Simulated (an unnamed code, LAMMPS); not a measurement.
# Localised basis functions on glassy 76SiO2-9BaO-7SrO-4Li2O-4ZrO2 (mol %) (128 atoms), part 2 of 3

Wanted: errors and times of a linear-scaling basis for glassy 76SiO2-9BaO-7SrO-4Li2O-4ZrO2 (mol %) (128 atoms). A setting counts as converged where the r.m.s. difference of forces stays under 1 % of the r.m.s. force.

unnamed code; Kohn-Sham DFT, PBE, PAW (set soft_2), plane waves.

The cell: 34 Si, 4 Ba, 3 Sr, 4 Li, 2 Zr and 81 O. The quench rate of 100 K/ps far exceeds what a furnace or splat quench reaches. The network of bonds at the start is that of the classical potential that made the cell. The Brillouin zone is sampled at Γ only, in a cell whose shortest periodic width is 12 Å. No spin–orbit coupling is included.

So far. Step 4 (Support functions low): Forces differ from the reference by 1.0 meV/Å r.m.s., 0.11 % of their size, well within a tolerance of 1 %; the energy by -4.8 meV/atom. It took 1.7 min and 13 cycles; the reference's time can't be set against it, since the two runs asked for unlike analyses.

## 5. Support functions medium

With localised support functions most steps grow linearly with size, though the diagonalisation grows faster unless the density matrix is cut; this run measures error and cost at this size. Besides, the program derives a nominal cutoff of 464 eV for this run, against the reference's 420.

This step: Kohn-Sham DFT, PBE, PAW (set soft_2), localised support functions (medium) (unnamed code).

The input, input.yaml:

```yaml
crystal:
  lattice:
    - [12.09259, 0.0, 0.0]
    - [0.0, 12.09259, 0.0]
    - [0.0, 0.0, 12.09259]
  atoms:
    [... the 128 atom lines of step 3 ...]
kpoints:
  mp_grid: { grid: [1, 1, 1] }
hamiltonian:
  xc: pbe
scf:
  occupations: { method: fermi_dirac, width: 0.05 }
  eigensolver: { kind: { support_functions: { accuracy: medium } } }
  max_iter: 150
output:
  forces: true
  eigenvalues: true
```

Launch:

```
dft run input.yaml --threads 8 --pin off --max-ram 15872MiB --backend cpu --events-out ev --progress --plain --runs-dir out
```

Numbers of over 12 decimals in the logs are rounded to 6 here.

The program printed:

```text
[...]
Warning: basis.ecutwfc = 464 eV, auto-derived: no grid that the accuracy of the support functions lays serves the files at the lower one that their records recommend; a deck with other species or settings can derive another value
[...]
Crystal: 128 atoms, lattice volume = 1768.308 Å³
Basis set: ecut = 464 eV, 40243 PW (Γ), exchange–correlation on 180×180×180 points (8 copies of the dense FFT grid, shifted against one another)
Bands: 437, of which v1, the nominal top of the filled ones, is band 364 counted from 1 (363 counted from 0)
Symmetry: 1 space group operations
k-points: 1
[...]
SCF iter   1: F=—  HF=-111329.570052 eV  |F-HF|=—  |Δ(HF+E_count)|=         —  Δρ=1.03e-1  dr2=2.22e2  ethr=1.00e-1
[...]
SCF iter  14: F=—  HF=-111341.698210 eV  |F-HF|=—  |Δ(HF+E_count)|=   3.59e-3  Δρ=9.27e-6  dr2=3.14e-6  ethr=1.79e-9  κ⁻¹=7.4e-6(r=7)
SCF iter  15: F=-111341.698209 eV  HF=-111341.698210 eV  |F-HF|=3.26e-7  |Δ(HF+E_count)|=   5.78e-7  Δρ=3.86e-6  dr2=6.05e-7  ethr=4.31e-10
SCF 1 converged in 15 iterations: F = -111341.749326 eV  dr2 = 6.05e-7
[...]
SCF converged after 15 iterations
[...]
Free energy (F): -111341.749326 eV
[...]
Internal energy: -111341.749326 eV  (E = F + TS)
E sigma→0 (E₀):  -111341.749326 eV
Fermi energy:    6.538585 eV
[...]
Σ components = -111341.749326   (vs F -111341.749326, Δ=0.00e0)
--- Forces (eV/Å), atoms counted from 1 ---
  atom   1  Si    -0.05706968    -0.96468143     0.07344644
  atom   2  Si     0.42721547     0.37902777     0.00399716
  atom   3  Si    -0.23096479    -0.10660488    -0.17370530
  atom   4  Si    -0.05878679     1.58877239    -0.43248115
[...]
atom 128  O      0.39811198     0.14487600    -1.42168336
  max |Σ_I F_I| component: 5.12e-3 eV/Å
--- Band table (eV) ---
[...]
```

The job ended after 1.9 min (8 threads of Arm Neoverse V1, shared host; peak memory 5.5 GiB; 14 min of CPU time).

Keys that differ from the reference: support_functions.accuracy = "medium" and scf.max_iter = 150.

Forces differ from the reference by 0.84 meV/Å r.m.s., 0.085 % of their size, well within a tolerance of 1 %; the energy by -4.8 meV/atom. It took 1.9 min and 15 cycles; the reference's time can't be set against it, since the two runs asked for unlike analyses.

## 6. Support functions medium, radius 3.12 Å

The radius confines each support function; a larger one gives more freedom and more work per atom.

input.yaml, the sections that differ from step 5:

```yaml
scf:
  occupations: { method: fermi_dirac, width: 0.05 }
  eigensolver: { kind: { support_functions: { accuracy: medium, radius: 3.12 } } }
  max_iter: 150
# crystal, kpoints, hamiltonian, output: as in step 5
```

The program printed:

```text
Warning: scf.eigensolver.kind.support_functions: disabling space-group detection — the functions' gradient is summed over unrotated k-points, so no spatial operation reduces the k-mesh or symmetrises the density; time reversal is kept, so that k and −k are solved as one point where they differ and the mesh holds both, and exact exchange and, on two spinor components, a DFT+U term hold to it where the run has them: [...]
Warning: basis.ecutwfc = 464 eV, auto-derived: no grid that the accuracy of the support functions lays serves the files at the lower one that their records recommend; a deck with other species or settings can derive another value
settings of this run that can trade accuracy for cost: scf.eigensolver.kind.support_functions [...]
Engine: dft, aarch64-unknown-linux-gnu
Pseudopotentials: kind: paw
Pseudopotential: Si, paw, valence charge 4, recommended cutoff 420 eV (normal), Si.paw
Pseudopotential: Ba, paw, valence charge 10, recommended cutoff 420 eV (normal), Ba.paw
Pseudopotential: Sr, paw, valence charge 10, recommended cutoff 420 eV (normal), Sr.paw
Pseudopotential: Li, paw, valence charge 3, recommended cutoff 420 eV (normal), Li.paw
Pseudopotential: Zr, paw, valence charge 12, recommended cutoff 420 eV (normal), Zr.paw
Pseudopotential: O, paw, valence charge 6, recommended cutoff 420 eV (normal), O.paw
[... 5 lines on functional and potentials left out ...]
Error: SCF: the radius of support functions is under 3.49 Å, the least for these sites at the functions' level (scf.eigensolver.kind.support_functions.accuracy). Use scf.eigensolver.kind: auto, or type scf.eigensolver.kind.support_functions.radius at least as long, [...]
```

Wall time 7.2 s (8 threads); peak memory 0.56 GiB.

The program refuses radii under 3.49 Å for these atoms at this level.

## 7. Support functions medium, radius 3.55 Å

The radius confines each support function; a larger one gives more freedom and more work per atom. Besides, the program derives a nominal cutoff of 464 eV for this run, against the reference's 420.

input.yaml, the sections that differ from step 6:

```yaml
scf:
  occupations: { method: fermi_dirac, width: 0.05 }
  eigensolver: { kind: { support_functions: { accuracy: medium, radius: 3.55 } } }
  max_iter: 150
# crystal, kpoints, hamiltonian, output: as in step 6
```

The program printed:

```text
[...]
Crystal: 128 atoms, lattice volume = 1768.308 Å³
Basis set: ecut = 464 eV, 40243 PW (Γ), exchange–correlation on 180×180×180 points (8 copies of the dense FFT grid, shifted against one another)
Bands: 437, of which v1, the nominal top of the filled ones, is band 364 counted from 1 (363 counted from 0)
Symmetry: 1 space group operations
k-points: 1
[...]
SCF iter   1: F=—  HF=-111328.798294 eV  |F-HF|=—  |Δ(HF+E_count)|=         —  Δρ=1.03e-1  dr2=2.22e2  ethr=1.00e-1
[...]
SCF iter  13: F=—  HF=-111341.686783 eV  |F-HF|=—  |Δ(HF+E_count)|=   3.87e-3  Δρ=1.57e-5  dr2=8.21e-6  ethr=4.89e-9  κ⁻¹=3.4e-6(r=7)
SCF iter  14: F=-111341.690110 eV  HF=-111341.690111 eV  |F-HF|=1.02e-6  |Δ(HF+E_count)|=   3.33e-3  Δρ=7.71e-6  dr2=2.19e-6  ethr=1.13e-9
SCF 1 converged in 14 iterations: F = -111341.749737 eV  dr2 = 2.19e-6
[...]
SCF converged after 14 iterations
[...]
Free energy (F): -111341.749737 eV
[...]
Internal energy: -111341.749737 eV  (E = F + TS)
E sigma→0 (E₀):  -111341.749737 eV
Fermi energy:    6.538958 eV
[...]
Σ components = -111341.749737   (vs F -111341.749737, Δ=0.00e0)
--- Forces (eV/Å), atoms counted from 1 ---
  atom   1  Si    -0.05726536    -0.96472375     0.07302738
  atom   2  Si     0.42761067     0.37916884     0.00463221
  atom   3  Si    -0.22982666    -0.10600794    -0.17439855
  atom   4  Si    -0.05963614     1.58902063    -0.43183538
[...]
atom 128  O      0.39787067     0.14426959    -1.42170424
  max |Σ_I F_I| component: 4.62e-3 eV/Å
--- Band table (eV) ---
[...]
```

It took 1.8 min on 8 threads; peak memory 5.3 GiB; 14 min of CPU time.

Keys that differ from the reference: support_functions.accuracy = "medium", support_functions.radius = 3.55 and scf.max_iter = 150.

Forces differ from the reference by 0.82 meV/Å r.m.s., 0.083 % of their size, well within a tolerance of 1 %; the energy by -4.8 meV/atom. It took 1.8 min and 14 cycles; the reference's time can't be set against it, since the two runs asked for unlike analyses.

## 8. Support functions medium, radius 3.81 Å

The radius confines each support function; a larger one gives more freedom and more work per atom. Besides, the program derives a nominal cutoff of 464 eV for this run, against the reference's 420.

input.yaml, the sections that differ from step 7:

```yaml
scf:
  occupations: { method: fermi_dirac, width: 0.05 }
  eigensolver: { kind: { support_functions: { accuracy: medium, radius: 3.81 } } }
  max_iter: 150
# crystal, kpoints, hamiltonian, output: as in step 7
```

The program printed:

```text
[...]
Crystal: 128 atoms, lattice volume = 1768.308 Å³
Basis set: ecut = 464 eV, 40243 PW (Γ), exchange–correlation on 180×180×180 points (8 copies of the dense FFT grid, shifted against one another)
Bands: 437, of which v1, the nominal top of the filled ones, is band 364 counted from 1 (363 counted from 0)
Symmetry: 1 space group operations
k-points: 1
[...]
SCF iter   1: F=—  HF=-111330.223788 eV  |F-HF|=—  |Δ(HF+E_count)|=         —  Δρ=1.03e-1  dr2=2.22e2  ethr=1.00e-1
[...]
SCF iter  13: F=—  HF=-111341.709309 eV  |F-HF|=—  |Δ(HF+E_count)|=   3.33e-3  Δρ=1.70e-5  dr2=9.10e-6  ethr=4.90e-9  κ⁻¹=1.4e-5(r=7)
SCF iter  14: F=-111341.712030 eV  HF=-111341.712031 eV  |F-HF|=9.35e-7  |Δ(HF+E_count)|=   2.72e-3  Δρ=7.44e-6  dr2=2.20e-6  ethr=1.25e-9
SCF 1 converged in 14 iterations: F = -111341.749471 eV  dr2 = 2.20e-6
[...]
SCF converged after 14 iterations
[...]
Free energy (F): -111341.749471 eV
[...]
Internal energy: -111341.749471 eV  (E = F + TS)
E sigma→0 (E₀):  -111341.749471 eV
Fermi energy:    6.538408 eV
[...]
Σ components = -111341.749471   (vs F -111341.749471, Δ=0.00e0)
--- Forces (eV/Å), atoms counted from 1 ---
  atom   1  Si    -0.05665738    -0.96450373     0.07354791
  atom   2  Si     0.42781401     0.37939753     0.00483035
  atom   3  Si    -0.23113417    -0.10664305    -0.17321099
  atom   4  Si    -0.05710586     1.58824540    -0.43256401
[...]
atom 128  O      0.39755252     0.14497782    -1.42191077
  max |Σ_I F_I| component: 5.18e-3 eV/Å
--- Band table (eV) ---
[...]
```

Wall time 2.1 min (8 threads); peak memory 5.7 GiB.

Keys that differ from the reference: support_functions.accuracy = "medium", support_functions.radius = 3.81 and scf.max_iter = 150.

Forces differ from the reference by 0.82 meV/Å r.m.s., 0.083 % of their size, well within a tolerance of 1 %; the energy by -4.8 meV/atom. It took 2.1 min and 14 cycles; the reference's time can't be set against it, since the two runs asked for unlike analyses.

## 9. Changed: scf.mixing.preconditioner = "kerker"

Changed here: scf.mixing.preconditioner = "kerker".

This step: Kohn-Sham DFT, PBE, PAW (set soft_2), plane waves (unnamed code).

input.yaml, the sections that differ from step 8:

```yaml
scf:
  occupations: { method: fermi_dirac, width: 0.05 }
  mixing: { preconditioner: kerker }
output:
  forces: true
  stress: true
  populations: true
  dos:
    method: { smearing: { sigma: 0.1 } }
    de: 0.1
    projected: { site_lists: { Ba: [Ba], Li: [Li], O: [O], Si: [Si], Sr: [Sr] } }
  eigenvalues: true
# crystal, kpoints, hamiltonian: as in step 8
```

The program printed:

```text
[...]
Crystal: 128 atoms, lattice volume = 1768.308 Å³
Basis set: ecut = 420 eV, 34505 PW (Γ), exchange–correlation on 162×162×162 points (8 copies of the dense FFT grid, shifted against one another)
Bands: 492, of which v1, the nominal top of the filled ones, is band 364 counted from 1 (363 counted from 0)
Symmetry: 1 space group operations
[...]
k-points: 1
[...]
SCF iter   1: F=—  HF=-111341.134275 eV  |F-HF|=—  |Δ(HF+E_count)|=         —  Δρ=2.34e-3  dr2=1.46e-1  ethr=1.77e-3  ⟨swp⟩=7.0  Hψ=2541  notcnv=0  defer=99
SCF iter   2: F=—  HF=-111341.141837 eV  |F-HF|=—  |Δ(HF+E_count)|=   7.56e-3  Δρ=1.20e-3  dr2=7.44e-2  ethr=2.00e-5  ⟨swp⟩=2.0  Hψ=930  notcnv=0  defer=100
[...]
SCF iter  20: F=—  HF=-111341.129450 eV  |F-HF|=—  |Δ(HF+E_count)|=   2.46e-8  Δρ=1.32e-6  dr2=1.14e-7  ethr=2.69e-11  ⟨swp⟩=2.0  Hψ=562  notcnv=0  defer=119
SCF iter  21: F=-111341.129450 eV  HF=-111341.129450 eV  |F-HF|=5.64e-8  |Δ(HF+E_count)|=   1.54e-8  Δρ=9.52e-7  dr2=6.93e-8  ethr=1.37e-11  ⟨swp⟩=17.0  Hψ=2837  notcnv=0
SCF 1 converged in 21 iterations: F = -111341.129450 eV  dr2 = 6.93e-8
[...]
SCF converged after 21 iterations
Free energy (F): -111341.129450 eV
[...]
Internal energy: -111341.129450 eV  (E = F + TS)
E sigma→0 (E₀):  -111341.129450 eV
Fermi energy:    6.538125 eV
[...]
Σ components = -111341.129450   (vs F -111341.129450, Δ=0.00e0)
--- Forces (eV/Å), atoms counted from 1 ---
  atom   1  Si    -0.05737611    -0.96583878     0.07279141
  atom   2  Si     0.42794295     0.37906555     0.00513277
  atom   3  Si    -0.23072962    -0.10720536    -0.17280251
  atom   4  Si    -0.05828902     1.58791763    -0.43182746
[...]
atom 128  O      0.39794126     0.14419568    -1.42147630
  max |Σ_I F_I| component: 1.44e-4 eV/Å
--- Stress (GPa, compression-positive) ---
        4.802692      -0.184199      -1.118140
       -0.184199       5.788898       1.989991
       -1.118138       1.989990       4.367868
  P = ⅓ Tr σ = 4.9865 GPa (49.865 kbar)
--- Band table (eV) ---
[...]
--- Löwdin populations: 128 sites ---
  site symbol       q [e]
     0     Si      2.3205
     1     Si      2.2212
     2     Si      2.3172
[...]
127      O      6.8031
  spilling = 0.012918 (of n_electrons = 728.000000)
```

The job ended after 34 s (8 threads; peak memory 2.7 GiB).

Forces differ from the reference by 0.038 meV/Å r.m.s., 0.0038 % of their size, well within a tolerance of 1 %.

## 10. Cost against change

Each row is set against the plane-wave reference (Kohn-Sham DFT, PBE, PAW (set soft_2), plane waves; r.m.s. force component 0.990 eV/Å). Energies are set beside the reference only for runs with its functional, potentials and electron count. Times are for 8 threads of Arm Neoverse V1, shared host. The reference's time includes the DOS, the stress and grids, which some other runs skip.

```
                                    run  Δ force, r.m.s. (meV/Å)  share of r.m.s. force (%)  Δ energy (meV/atom)  Δ pressure (GPa)  Δ gap (eV)  cycles     time  host memory (GiB)
                              reference                        -                          -                    -                 -           -       9     26 s                2.8
                  support functions low                     1.05                      0.106                -4.84                 -     -7.0e-4      13  1.7 min                5.4
               support functions medium                    0.839                     0.0847                -4.84                 -     -5.0e-4      15  1.9 min                5.5
support functions medium, radius 3.55 Å                    0.818                     0.0825                -4.85                 -      -0.001      14  1.8 min                5.3
support functions medium, radius 3.81 Å                    0.822                      0.083                -4.84                 -     -3.0e-4      14  2.1 min                5.7
   scf.mixing.preconditioner = "kerker"                    0.038                     0.0038                    0                 0     -1.0e-4      21     34 s                2.7
```

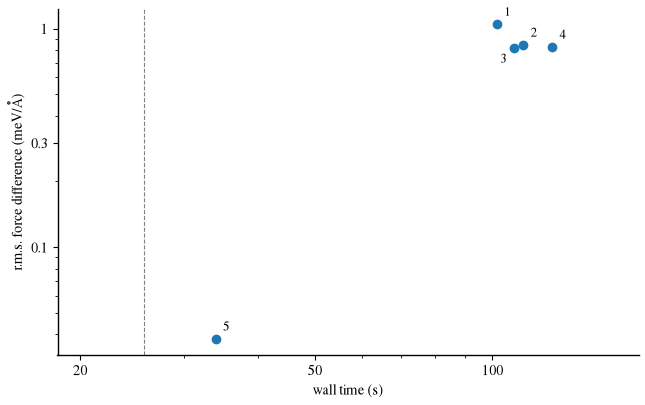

Force difference from the reference against wall time; the dashed line marks the reference's time. Points: 1 support functions low; 2 support functions medium; 3 support functions medium, radius 3.55 Å; 4 support functions medium, radius 3.81 Å; 5 scf.mixing.preconditioner = "kerker".

## 11. What the reference run shows

With the settings judged, the reference run is read for its physics.

Length of the force by element:

| element | coordination | atoms | mean length of the force (eV/Å) | spread | least | most |
| --- | --- | --- | --- | --- | --- | --- |
| Ba | all | 4 | 0.572 | 0.252 | 0.189 | 0.874 |
| Li | all | 4 | 0.784 | 0.219 | 0.482 | 1.07 |
| O | all | 81 | 1.67 | 0.715 | 0.437 | 3.74 |
| Si | all | 34 | 1.58 | 0.655 | 0.307 | 2.82 |
| Sr | all | 3 | 1.07 | 0.160 | 0.918 | 1.29 |
| Zr | all | 2 | 0.939 | 0.826 | 0.113 | 1.76 |

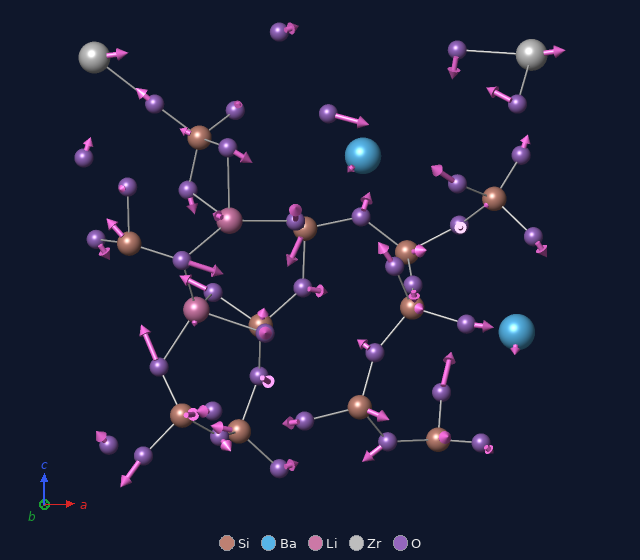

Forces as arrows; the longest in the cell is 3.74 eV/Å. Drawn is a slice 4 Å thick, seen along the normal of the ac plane. Bonds to atoms that aren't drawn are left out.

Intrinsic-atomic-orbital charges by element:

```csv
element,coordination,atoms,mean charge (e),spread,least,most
Ba,all,4,1.84,0.0157,1.83,1.87
Li,all,4,0.776,0.022,0.754,0.809
O,all,81,-0.952,0.0937,-1.19,-0.850
Si,all,34,1.71,0.0494,1.60,1.79
Sr,all,3,1.81,0.0176,1.80,1.84
Zr,all,2,1.59,0.0139,1.57,1.60
```

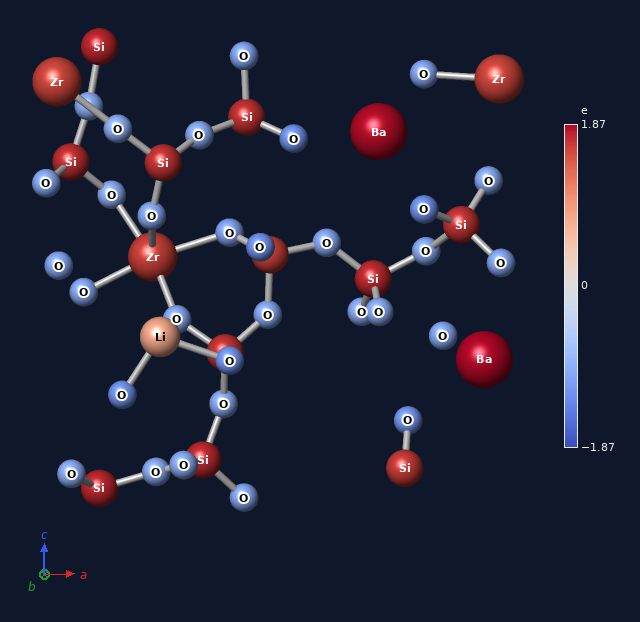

Atoms coloured by intrinsic-atomic-orbital charge. Drawn is a slice 4 Å thick, seen along the normal of the ac plane. Bonds to atoms that aren't drawn are left out.

States in the cell by windows of 1 eV, zero at the Fermi level; the larger projections on atomic orbitals stand beside the total:

```csv
from (eV),to (eV),total,O p,Si p
-14,-13,12.9,0.5,0.1
-13,-12,15.8,6.1,0.4
-12,-11,14.5,9.8,1.0
-11,-10,19.6,13.8,2.1
-10,-9,31.1,23.2,5.1
-9,-8,32.5,25.1,6.2
-8,-7,25.2,19.7,2.8
-7,-6,73.9,61.9,5.6
-6,-5,82.3,73.5,3.3
-5,-4,84.1,77.7,2.2
-4,-3,70.6,66.5,1.4
-3,-2,38.9,37.0,0.7
-2,-1,4.4,4.2,0.1
-1,1,0.0,0.0,0.0
1,2,2.2,0.1,0.1
2,3,23.9,2.0,1.8
3,4,33.9,2.0,4.7
4,5,47.0,2.7,8.9
```

Between -26 and -14 eV lie 184 more states.

The stored curve holds about 690 of the 728 electrons; the rest, give or take the few that broadening carries across the Fermi level, lie in deeper levels below its range.

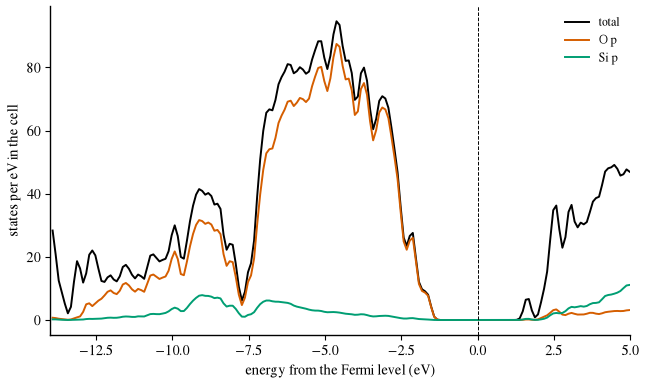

Total and projected density of states, with the broadening of the input.

Not all projections were asked for or kept, so they needn't add up to the total.

The levels nearest the highest filled one (over half full), pooled over k-points and spins:

```csv
level less the highest filled one (eV),occupation
-0.562,2
-0.532,2
-0.461,2
-0.430,2
-0.214,2
0,2
3.27,0
3.80,0
4.00,0
4.05,0
4.11,0
4.18,0
```

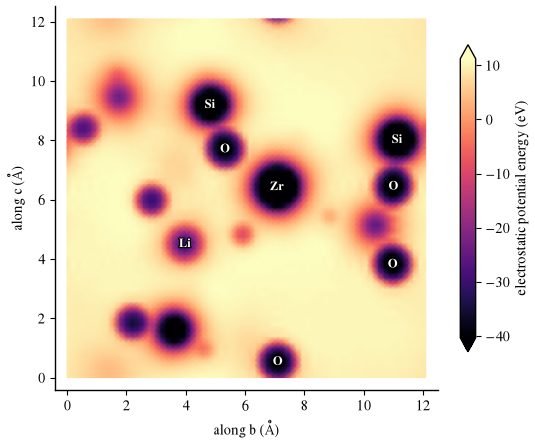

Electrostatic potential energy in the bc plane at fractional x = 0.227, with atoms of Si and Li and Zr and O within 0.2 Å of it. With pseudopotentials it is smooth inside the atoms' cores, unlike the true potential.

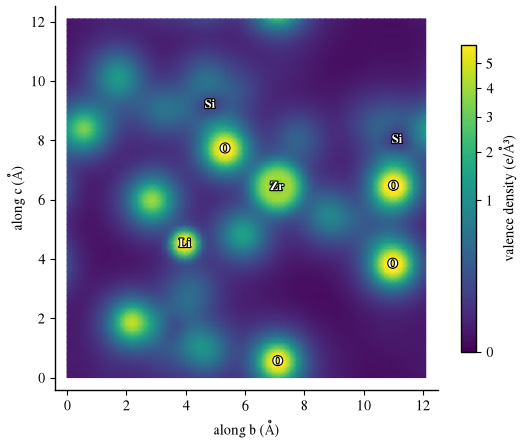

Valence density in the bc plane at fractional x = 0.227, with atoms of Si and Li and Zr and O within 0.2 Å of it. It is the smooth field of the valence electrons, not physical close to the nuclei. The colour scale is stretched toward low values.

Mean intrinsic-atomic-orbital charges: Ba +1.84, Li +0.78, O -0.95, Si +1.71, Sr +1.81, Zr +1.59 e.

(Part 2 of 3 ends here.)

[Logs are printed without paths, hosts, clocks, repeated set-up lines and the standing remarks that a program may print on its own settings, such as how far it seeks lower states.]

[Hosts, paths, dates, database ids (printed as entryN), source tags and the programs' standing remarks are cut or masked in the printed files.]
